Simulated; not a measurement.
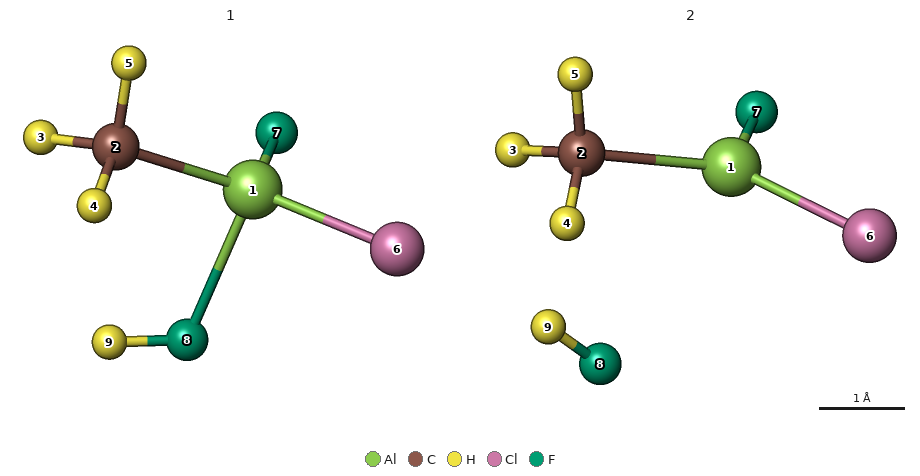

Two geometries of CH4AlClF2, drawn at one scale. One is the start of a relaxation, the other its converged end. A ball-and-stick model, seen at a tilt.

These are results of RKS B3LYP-D4/def2-SVP, not measurements. (no spin polarisation; force threshold 0.03 eV/Å; at most 50 steps)

> Which geometry has the lower energy?

Structure 1 is the relaxed one. The run was meant to prepare an end point of a later path (reaction) calculation, from a guessed geometry; whether the relaxed structure still is that end point isn't judged here. Over 8 accepted moves (10 points after the start) the energy falls by 0.371 eV. The largest force component goes from 0.35 to 0.018 eV/Å. The line search rejected the trial steps at points 4, 9 of the run, counted from 0. F8 moves most after the best rigid fit: 0.62 Å. By element the largest moves are F 0.62 Å, H 0.48 Å, Al 0.35 Å, Cl 0.22 Å, C 0.14 Å. Some distances before and after: Al1–F8 2.877 → 2.054 Å, Al1–Cl6 2.096 → 2.114 Å, Al1–C2 1.961 → 1.949 Å, F8–H9 0.927 → 0.937 Å. New bonds form, among them: Al1–F8 (2.88 → 2.05 Å). Bond angles that change, for instance: Al1–C2–H4 110.4° → 113.3°, Al1–C2–H5 111.2° → 109.1°, C2–Al1–F7 120.9° → 118.9°. Cost: 31 s on 2 threads of Intel(R) Xeon(R) Platinum 8259CL CPU @ 2.50GHz (Skylake/Cascade Lake), with other jobs on the host, peak memory 0.23 GiB.
